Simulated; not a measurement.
# SrBeI₄: geometry relaxation (part 1 of 2)

The run: geometry relaxation of SrBeI₄ (6 atoms in the cell). Method and program: DFT, PBEsol, plane waves, PAW, no spin polarisation.

The structure was built on a prototype by a generator; it need not be a known phase.

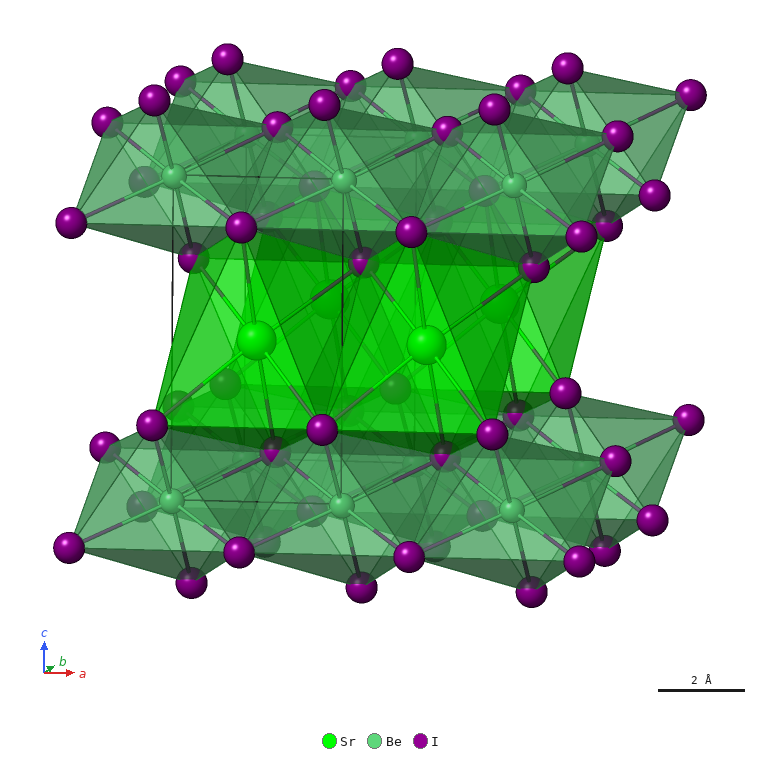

**Figure 1.** The structure as given in the input (polyhedral view of the cell of the calculation, set on other vectors, repeated 2 × 1 × 1, seen slightly off an axis; polyhedra are completed across the faces of the cell). An atom can appear more than once, as a periodic image.

Key numbers:

| quantity | value |
| --- | --- |
| outcome | converged |
| space group (tolerance 0.01 Å) | P1 (1) → Cm (8) |
| electrons treated | 80 |
| free energy | −33318.1770 eV |
| Fermi energy | 5.851 eV |
| pressure | 0.01 GPa |
| final volume | 228.21 Å³ |
| largest force (length of the vector) at the end | 0.004 eV/Å |
| final cell | a = 7.283 Å, b = 4.171 Å, c = 7.843 Å, α = 90.01°, β = 89.16°, γ = 106.66° |
| hardware | 2 threads of Arm Neoverse V2, 24 GiB of memory available, shared host |
| wall time | 2.7 min (CPU time 5.3 min) |
| peak memory | 0.52 GiB |

Input file:
```yaml
crystal:
  lattice:
    - [6.8086246613, -0.0102785673, -0.0784825437]
    - [-0.0059493135, 4.1259664759, 0.0224366799]
    - [-0.1133071776, 0.0423210795, 7.6897746818]
  atoms:
    - { symbol: Sr, position: [0.0030858159, 0.4978170238, 0.4973582329] }
    - { symbol: Be, position: [-0.0046470821, 0.0028048355, -0.0050969197] }
    - { symbol: I, position: [0.2537074718, -0.004990993, 0.2608554769] }
    - { symbol: I, position: [0.2157709435, 0.4953798802, 0.871859317] }
    - { symbol: I, position: [0.7770600543, 0.5156165618, 0.1252378963] }
    - { symbol: I, position: [0.7444156469, 0.0142841674, 0.7115432864] }
kpoints:
  mp_grid: { grid: [4, 4, 2] }
hamiltonian:
  xc: pbesol
scf:
  occupations: { method: fermi_dirac, width: 0.05 }
relax:
  f_tol: 0.01
  cell: {}
  max_steps: 120
```

Command:
```bash
dft run input.yaml --threads 2 --pin off --max-ram 2211MiB --backend cpu --events-out ev --progress --plain --runs-dir out
```

The program's output:
```
Engine: dft, aarch64-unknown-linux-gnu
Pseudopotentials: kind: paw
Pseudopotential: Sr, paw, valence charge 10, recommended cutoff 420 eV (normal), Sr.paw
Pseudopotential: Be, paw, valence charge 2, recommended cutoff 420 eV (normal), Be.paw
Pseudopotential: I, paw, valence charge 17, recommended cutoff 420 eV (normal), I.paw
Functional definition: PBEsol
  exchange = pbesol_x
  correlation = pbesol_c
Crystal: 6 atoms, lattice volume = 215.979 Å³
Basis set: ecut = 420 eV, 4221 PW (Γ), exchange–correlation on 96×60×108 points (8 copies of the dense FFT grid, shifted against one another)
Bands: 48, of which v1, the nominal top of the filled ones, is band 40 counted from 1 (39 counted from 0)
Symmetry: 1 space group operations
Space group: P1 (ITA 1), of the structure as read, at distance tolerance 6.0e-5 Å
k-points: 20 of 32 (time reversal used)
Non-local potential: Sr, projectors of the file, l = 0: 3, l = 1: 2, l = 2: 2
Non-local potential: Be, projectors of the file, l = 0: 2, l = 1: 2, l = 2: 1
Non-local potential: I, projectors of the file, l = 0: 2, l = 1: 2, l = 2: 2, l = 3: 2
PAW form: soft (Blöchl's): semilocal exchange-correlation on the pseudo side does not see the compensation charge
PAW frozen core: Sr, regenerated for the run's functional, and the local potential with it (the file was generated under x = pbe(κ = 0.804, μ = 0.2195149727645171), c = pbe(β = 0.06672455060314922))
PAW frozen core: Be, regenerated for the run's functional, and the local potential with it (the file was generated under x = pbe(κ = 0.804, μ = 0.2195149727645171), c = pbe(β = 0.06672455060314922))
PAW frozen core: I, regenerated for the run's functional, and the local potential with it (the file was generated under x = pbe(κ = 0.804, μ = 0.2195149727645171), c = pbe(β = 0.06672455060314922))
PAW one-centre angular grid: Sr, 110 points (default); XC on 64 Gauss nodes
PAW one-centre angular grid: Be, 110 points (default); XC on 64 Gauss nodes
PAW one-centre angular grid: I, 590 points (default); XC on 64 Gauss nodes
Initial density: superposition of atomic densities (neutral atoms: chi_scale 0, normalization atom), corrected by the library's trained network
Initial wavefunctions: pseudopotential atomic-orbital guess
Functional: x = pbesol(κ = 0.804, μ = 0.12345679012345678), c = pbesol(β = 0.046)
SCF iter   1: F=—  HF=-33317.135817 eV  |F-HF|=—  |Δ(HF+E_count)|=         —  Δρ=2.03e-3  dr2=1.65e-2  ethr=1.77e-3  ⟨swp⟩=14.2  Hψ=5333  notcnv=0  defer=7
preconditioner: auto → Resta (q_TF=auto, 2.312 Å⁻¹)  ε∞=3.0  [insulator: Δε(μ)=2.258 eV  Ē_g=10.934 eV  σ=0.050 eV  W_gap=1.00  n_scr=42 (ndim 8)  ℏωp=15.6 eV  f_vac=0.121  D(μ)=0.00/eV (n_scr^D=0)  ε∞_Penn≈3.0]
SCF iter   2: F=—  HF=-33317.133425 eV  |F-HF|=—  |Δ(HF+E_count)|=   2.39e-3  Δρ=9.88e-4  dr2=1.86e-3  ethr=2.06e-5  ⟨swp⟩=2.8  Hψ=1688  notcnv=0  defer=52
SCF iter   3: F=—  HF=-33317.133543 eV  |F-HF|=—  |Δ(HF+E_count)|=   1.18e-4  Δρ=3.22e-4  dr2=2.21e-4  ethr=2.33e-6  ⟨swp⟩=2.6  Hψ=1506  notcnv=0  defer=52
SCF iter   4: F=—  HF=-33317.133644 eV  |F-HF|=—  |Δ(HF+E_count)|=   1.01e-4  Δρ=6.41e-5  dr2=1.40e-5  ethr=2.76e-7  ⟨swp⟩=2.0  Hψ=1157  notcnv=0  defer=52
SCF iter   5: F=—  HF=-33317.133715 eV  |F-HF|=—  |Δ(HF+E_count)|=   7.15e-5  Δρ=1.76e-5  dr2=9.83e-7  ethr=1.75e-8  ⟨swp⟩=2.0  Hψ=1223  notcnv=0  defer=52
SCF iter   6: F=—  HF=-33317.133716 eV  |F-HF|=—  |Δ(HF+E_count)|=   1.07e-6  Δρ=5.37e-6  dr2=1.21e-7  ethr=1.25e-10  ⟨swp⟩=5.9  Hψ=3986  notcnv=0
SCF iter   7: F=-33317.133717 eV  HF=-33317.133717 eV  |F-HF|=1.31e-8  |Δ(HF+E_count)|=   2.18e-7  Δρ=1.40e-6  dr2=1.06e-8  ethr=1.25e-10  ⟨swp⟩=5.0  Hψ=3146  notcnv=0
SCF 1 converged in 7 iterations: F = -33317.133717 eV  dr2 = 1.06e-8
  greatest PAW one-centre occupation: 0.999 electrons in one spin orbital (limit 2), on the I atom at site 3 (counted from 0), in its partial waves of l = 2
relax step   1: F+E_penalty+E_count = -33317.13371672 eV  Δ(F+E_penalty+E_count) = +0.000e0 eV  max|allowed force component| = 4.183e-1 eV/Å  Δτ_max = 0.0000 Å  P = +0.401 GPa  Ω = 215.979 Å³  (7 SCF iters, dr2 threshold 1.00e-7 eV, accepted)
Crystal: 6 atoms, lattice volume = 219.847 Å³
Basis set: ecut = 420 eV, 4285 PW (Γ), exchange–correlation on 96×60×108 points (8 copies of the dense FFT grid, shifted against one another)
Initial density: handed on by an earlier stage of this run
Initial wavefunctions: those handed on with the density
iter 1 solved again at ethr=8.19e-5 eV; its pass at ethr=3.10e-3 eV (dr2=6.55e-2 eV) is discarded
SCF iter   1: F=—  HF=-33317.113831 eV  |F-HF|=—  |Δ(HF+E_count)|=         —  Δρ=5.63e-3  dr2=7.12e-2  ethr=8.19e-5  ⟨swp⟩=2.6  Hψ=5747  notcnv=0
preconditioner: auto → Resta (q_TF=auto, 2.305 Å⁻¹)  ε∞=3.0  [insulator: Δε(μ)=2.236 eV  Ē_g=10.860 eV  σ=0.050 eV  W_gap=1.00  n_scr=42 (ndim 8)  ℏωp=15.4 eV  f_vac=0.113  D(μ)=0.00/eV (n_scr^D=0)  ε∞_Penn≈3.0]
SCF iter   2: F=—  HF=-33317.097434 eV  |F-HF|=—  |Δ(HF+E_count)|=   1.64e-2  Δρ=2.87e-3  dr2=1.50e-2  ethr=8.19e-5  ⟨swp⟩=3.0  Hψ=1435  notcnv=0
SCF iter   3: F=—  HF=-33317.094340 eV  |F-HF|=—  |Δ(HF+E_count)|=   3.09e-3  Δρ=4.82e-4  dr2=6.40e-4  ethr=1.87e-5  ⟨swp⟩=2.2  Hψ=1481  notcnv=0
SCF iter   4: F=—  HF=-33317.094371 eV  |F-HF|=—  |Δ(HF+E_count)|=   3.08e-5  Δρ=1.28e-4  dr2=5.29e-5  ethr=8.00e-7  ⟨swp⟩=2.0  Hψ=1366  notcnv=0
SCF iter   5: F=—  HF=-33317.094438 eV  |F-HF|=—  |Δ(HF+E_count)|=   6.75e-5  Δρ=3.88e-5  dr2=6.15e-6  ethr=6.61e-8  ⟨swp⟩=2.5  Hψ=1663  notcnv=0
SCF iter   6: F=—  HF=-33317.094443 eV  |F-HF|=—  |Δ(HF+E_count)|=   4.65e-6  Δρ=1.43e-5  dr2=7.08e-7  ethr=7.69e-9  ⟨swp⟩=2.0  Hψ=1760  notcnv=0
SCF iter   7: F=-33317.094444 eV  HF=-33317.094443 eV  |F-HF|=1.10e-7  |Δ(HF+E_count)|=   5.12e-7  Δρ=4.51e-6  dr2=8.92e-8  ethr=7.50e-10  ⟨swp⟩=5.0  Hψ=3153  notcnv=0
SCF 2 converged in 7 iterations: F = -33317.094444 eV  dr2 = 8.92e-8
relax step   2: F+E_penalty+E_count = -33317.09444355 eV  Δ(F+E_penalty+E_count) = +3.927e-2 eV  max|allowed force component| = 6.937e-1 eV/Å  Δτ_max = 0.1972 Å  P = -0.221 GPa  Ω = 219.847 Å³  energy of the carried Pulay correction = -4.162e-4 eV  (7 SCF iters, dr2 threshold 6.00e-7 eV, rejected (line search))
[... from here on the SCF iterations and repeated set-up lines of each step are left out, up to the last step ...]
SCF 3 converged in 10 iterations: F = -33317.180355 eV  dr2 = 2.50e-11
relax step   3: F+E_penalty+E_count = -33317.18035511 eV  Δ(F+E_penalty+E_count) = -4.664e-2 eV  max|allowed force component| = 8.678e-2 eV/Å  Δτ_max = 0.0960 Å  P = -0.011 GPa  Ω = 218.656 Å³  energy of the carried Pulay correction = -2.888e-4 eV  (10 SCF iters, accepted)
SCF 4 converged in 6 iterations: F = -33317.183527 eV  dr2 = 1.14e-7
relax step   4: F+E_penalty+E_count = -33317.18352748 eV  Δ(F+E_penalty+E_count) = -3.172e-3 eV  max|allowed force component| = 3.520e-2 eV/Å  Δτ_max = 0.0397 Å  P = +0.005 GPa  Ω = 221.488 Å³  energy of the carried Pulay correction = -5.905e-4 eV  (6 SCF iters, dr2 threshold 4.71e-7 eV, accepted)
SCF 5 converged in 5 iterations: F = -33317.185070 eV  dr2 = 4.27e-8
relax step   5: F+E_penalty+E_count = -33317.18506999 eV  Δ(F+E_penalty+E_count) = -1.543e-3 eV  max|allowed force component| = 4.595e-2 eV/Å  Δτ_max = 0.0154 Å  P = -0.007 GPa  Ω = 221.530 Å³  energy of the carried Pulay correction = -5.949e-4 eV  (5 SCF iters, dr2 threshold 7.74e-8 eV, accepted)
SCF 6 converged in 7 iterations: F = -33317.209593 eV  dr2 = 9.77e-8
relax step   6: F+E_penalty+E_count = -33317.20959308 eV  Δ(F+E_penalty+E_count) = -2.452e-2 eV  max|allowed force component| = 2.985e-1 eV/Å  Δτ_max = 0.1951 Å  P = +0.124 GPa  Ω = 221.383 Å³  energy of the carried Pulay correction = -5.793e-4 eV  (7 SCF iters, dr2 threshold 1.32e-7 eV, accepted)
SCF 7 converged in 6 iterations: F = -33317.224713 eV  dr2 = 4.15e-7
relax step   7: F+E_penalty+E_count = -33317.22471334 eV  Δ(F+E_penalty+E_count) = -1.512e-2 eV  max|allowed force component| = 3.514e-1 eV/Å  Δτ_max = 0.1932 Å  P = +0.344 GPa  Ω = 220.592 Å³  energy of the carried Pulay correction = -4.954e-4 eV  (6 SCF iters, dr2 threshold 6.00e-7 eV, accepted)
SCF 8 converged in 6 iterations: F = -33317.288841 eV  dr2 = 3.37e-7
relax step   8: F+E_penalty+E_count = -33317.28884110 eV  Δ(F+E_penalty+E_count) = -6.413e-2 eV  max|allowed force component| = 3.511e-1 eV/Å  Δτ_max = 0.1973 Å  P = +0.110 GPa  Ω = 217.042 Å³  energy of the carried Pulay correction = -1.151e-4 eV  (6 SCF iters, dr2 threshold 6.00e-7 eV, accepted)
SCF 9 converged in 7 iterations: F = -33317.443476 eV  dr2 = 1.26e-7
relax step   9: F+E_penalty+E_count = -33317.44347586 eV  Δ(F+E_penalty+E_count) = -1.546e-1 eV  max|allowed force component| = 2.438e-1 eV/Å  Δτ_max = 0.2000 Å  P = -0.072 GPa  Ω = 224.312 Å³  energy of the carried Pulay correction = -8.874e-4 eV  (7 SCF iters, dr2 threshold 6.00e-7 eV, accepted)
SCF 10 converged in 7 iterations: F = -33317.606899 eV  dr2 = 1.68e-7
relax step  10: F+E_penalty+E_count = -33317.60689856 eV  Δ(F+E_penalty+E_count) = -1.634e-1 eV  max|allowed force component| = 4.495e-1 eV/Å  Δτ_max = 0.1948 Å  P = +0.179 GPa  Ω = 226.319 Å³  energy of the carried Pulay correction = -1.096e-3 eV  (7 SCF iters, dr2 threshold 6.00e-7 eV, accepted)
SCF 11 converged in 7 iterations: F = -33317.792538 eV  dr2 = 1.06e-7
relax step  11: F+E_penalty+E_count = -33317.79253775 eV  Δ(F+E_penalty+E_count) = -1.856e-1 eV  max|allowed force component| = 3.805e-1 eV/Å  Δτ_max = 0.1957 Å  P = +0.036 GPa  Ω = 227.658 Å³  energy of the carried Pulay correction = -1.234e-3 eV  (7 SCF iters, dr2 threshold 6.00e-7 eV, accepted)
SCF 12 converged in 7 iterations: F = -33317.958269 eV  dr2 = 9.58e-8
relax step  12: F+E_penalty+E_count = -33317.95826865 eV  Δ(F+E_penalty+E_count) = -1.657e-1 eV  max|allowed force component| = 3.756e-1 eV/Å  Δτ_max = 0.1955 Å  P = +0.099 GPa  Ω = 228.550 Å³  energy of the carried Pulay correction = -1.326e-3 eV  (7 SCF iters, dr2 threshold 6.00e-7 eV, accepted)
SCF 13 converged in 6 iterations: F = -33318.109337 eV  dr2 = 3.51e-7
relax step  13: F+E_penalty+E_count = -33318.10933712 eV  Δ(F+E_penalty+E_count) = -1.511e-1 eV  max|allowed force component| = 1.555e-1 eV/Å  Δτ_max = 0.2000 Å  P = +0.105 GPa  Ω = 227.864 Å³  energy of the carried Pulay correction = -1.256e-3 eV  (6 SCF iters, dr2 threshold 6.00e-7 eV, accepted)
SCF 14 converged in 7 iterations: F = -33318.152830 eV  dr2 = 1.27e-7
relax step  14: F+E_penalty+E_count = -33318.15283010 eV  Δ(F+E_penalty+E_count) = -4.349e-2 eV  max|allowed force component| = 1.148e-1 eV/Å  Δτ_max = 0.2000 Å  P = +0.034 GPa  Ω = 228.022 Å³  energy of the carried Pulay correction = -1.272e-3 eV  (7 SCF iters, dr2 threshold 6.00e-7 eV, accepted)
SCF 15 converged in 5 iterations: F = -33318.160872 eV  dr2 = 3.11e-7
relax step  15: F+E_penalty+E_count = -33318.16087200 eV  Δ(F+E_penalty+E_count) = -8.042e-3 eV  max|allowed force component| = 8.147e-2 eV/Å  Δτ_max = 0.0456 Å  P = +0.019 GPa  Ω = 227.111 Å³  energy of the carried Pulay correction = -1.178e-3 eV  (5 SCF iters, dr2 threshold 6.00e-7 eV, accepted)
SCF 16 converged in 6 iterations: F = -33318.162618 eV  dr2 = 1.04e-7
relax step  16: F+E_penalty+E_count = -33318.16261819 eV  Δ(F+E_penalty+E_count) = -1.746e-3 eV  max|allowed force component| = 2.696e-2 eV/Å  Δτ_max = 0.0644 Å  P = -0.028 GPa  Ω = 225.978 Å³  energy of the carried Pulay correction = -1.061e-3 eV  (6 SCF iters, dr2 threshold 4.15e-7 eV, accepted)
SCF 17 converged in 6 iterations: F = -33318.163288 eV  dr2 = 1.60e-8
relax step  17: F+E_penalty+E_count = -33318.16328774 eV  Δ(F+E_penalty+E_count) = -6.695e-4 eV  max|allowed force component| = 1.015e-2 eV/Å  Δτ_max = 0.0219 Å  P = -0.001 GPa  Ω = 225.484 Å³  energy of the carried Pulay correction = -1.009e-3 eV  (6 SCF iters, dr2 threshold 4.54e-8 eV, accepted)
SCF 18 converged in 5 iterations: F = -33318.163326 eV  dr2 = 1.07e-9
relax step  18: F+E_penalty+E_count = -33318.16332630 eV  Δ(F+E_penalty+E_count) = -3.856e-5 eV  max|allowed force component| = 2.253e-3 eV/Å  Δτ_max = 0.0017 Å  P = +0.002 GPa  Ω = 225.407 Å³  energy of the carried Pulay correction = -1.002e-3 eV  (5 SCF iters, dr2 threshold 6.44e-9 eV, accepted)
SCF 19 converged in 8 iterations: F = -33318.173267 eV  dr2 = 1.15e-11
relax step  19: F+E_penalty+E_count = -33318.17326671 eV  Δ(F+E_penalty+E_count) = -9.940e-3 eV  max|allowed force component| = 2.188e-3 eV/Å  Δτ_max = 0.0000 Å  P = +0.097 GPa  Ω = 225.407 Å³  stress off target by 2.66e-1 GPa  SCF on the basis re-selected at this cell (its energy is not comparable with the rows above)  (8 SCF iters)
SCF 20 converged in 6 iterations: F = -33318.175957 eV  dr2 = 1.87e-8
relax step  20: F+E_penalty+E_count = -33318.17595716 eV  Δ(F+E_penalty+E_count) = -2.690e-3 eV  max|allowed force component| = 9.346e-3 eV/Å  Δτ_max = 0.0235 Å  P = +0.025 GPa  Ω = 227.024 Å³  energy of the carried Pulay correction = -1.666e-4 eV  (6 SCF iters, dr2 threshold 1.76e-7 eV, accepted)
SCF 21 converged in 7 iterations: F = -33318.176477 eV  dr2 = 6.47e-9
relax step  21: F+E_penalty+E_count = -33318.17647725 eV  Δ(F+E_penalty+E_count) = -5.201e-4 eV  max|allowed force component| = 1.851e-2 eV/Å  Δτ_max = 0.0337 Å  P = -0.014 GPa  Ω = 228.059 Å³  energy of the carried Pulay correction = -2.728e-4 eV  (7 SCF iters, dr2 threshold 1.94e-8 eV, accepted)
SCF 22 converged in 6 iterations: F = -33318.176797 eV  dr2 = 3.51e-9
relax step  22: F+E_penalty+E_count = -33318.17679702 eV  Δ(F+E_penalty+E_count) = -3.198e-4 eV  max|allowed force component| = 3.990e-3 eV/Å  Δτ_max = 0.0145 Å  P = +0.012 GPa  Ω = 228.207 Å³  energy of the carried Pulay correction = -2.877e-4 eV  (6 SCF iters, dr2 threshold 2.14e-8 eV, accepted)
Basis set: ecut = 420 eV, 4415 PW (Γ), exchange–correlation on 100×60×108 points (8 copies of the dense FFT grid, shifted against one another)
iter 1 solved again at ethr=2.10e-6 eV; its pass at ethr=3.10e-3 eV (dr2=1.68e-3 eV) is discarded
SCF iter   1: F=—  HF=-33318.167341 eV  |F-HF|=—  |Δ(HF+E_count)|=         —  Δρ=4.18e-4  dr2=1.12e-5  ethr=2.10e-6  ⟨swp⟩=3.8  Hψ=7660  notcnv=0
eigensolver tolerance schedule: the retry pair's looser diagonalisation over-reported the residual by 148.75 of it (diagonalisation noise at 0.11 of the residual, at the tolerance the schedule requests for it); recorded, not acted on — ethr = c·dr2/N_el stays at c = 1.0e-1
preconditioner: auto → Resta (q_TF=auto, 2.291 Å⁻¹)  ε∞=3.2  [insulator: Δε(μ)=2.889 eV  Ē_g=9.271 eV  σ=0.050 eV  W_gap=1.00  n_scr=52 (ndim 8)  ℏωp=13.9 eV  f_vac=0.116  D(μ)=0.00/eV (n_scr^D=0)  ε∞_Penn≈3.2]
SCF iter   2: F=—  HF=-33318.173912 eV  |F-HF|=—  |Δ(HF+E_count)|=   6.57e-3  Δρ=2.11e-4  dr2=2.21e-6  ethr=1.40e-8  ⟨swp⟩=3.0  Hψ=1730  notcnv=0
SCF iter   3: F=—  HF=-33318.176962 eV  |F-HF|=—  |Δ(HF+E_count)|=   3.05e-3  Δρ=3.28e-5  dr2=2.25e-7  ethr=2.77e-9  ⟨swp⟩=3.1  Hψ=1528  notcnv=0
SCF iter   4: F=—  HF=-33318.177047 eV  |F-HF|=—  |Δ(HF+E_count)|=   8.57e-5  Δρ=4.53e-6  dr2=3.35e-8  ethr=2.81e-10  ⟨swp⟩=2.4  Hψ=1473  notcnv=0
SCF iter   5: F=—  HF=-33318.177049 eV  |F-HF|=—  |Δ(HF+E_count)|=   1.29e-6  Δρ=8.88e-7  dr2=3.87e-9  ethr=4.19e-11  ⟨swp⟩=2.2  Hψ=1386  notcnv=0
SCF iter   6: F=—  HF=-33318.177049 eV  |F-HF|=—  |Δ(HF+E_count)|=   1.22e-8  Δρ=2.63e-7  dr2=3.30e-10  ethr=4.84e-12  ⟨swp⟩=2.0  Hψ=1404  notcnv=0
SCF iter   7: F=-33318.177049 eV  HF=-33318.177049 eV  |F-HF|=2.18e-11  |Δ(HF+E_count)|=  7.28e-10  Δρ=1.05e-7  dr2=3.36e-11  ethr=1.00e-12  ⟨swp⟩=6.0  Hψ=3805  notcnv=0
SCF 23 converged in 7 iterations: F = -33318.177049 eV  dr2 = 3.36e-11
relax step  23: F+E_penalty+E_count = -33318.17704880 eV  Δ(F+E_penalty+E_count) = -2.518e-4 eV  max|allowed force component| = 3.969e-3 eV/Å  Δτ_max = 0.0000 Å  P = +0.011 GPa  Ω = 228.207 Å³  stress off target by 2.69e-2 GPa  SCF on the basis re-selected at this cell (its energy is not comparable with the rows above)  (7 SCF iters)
```
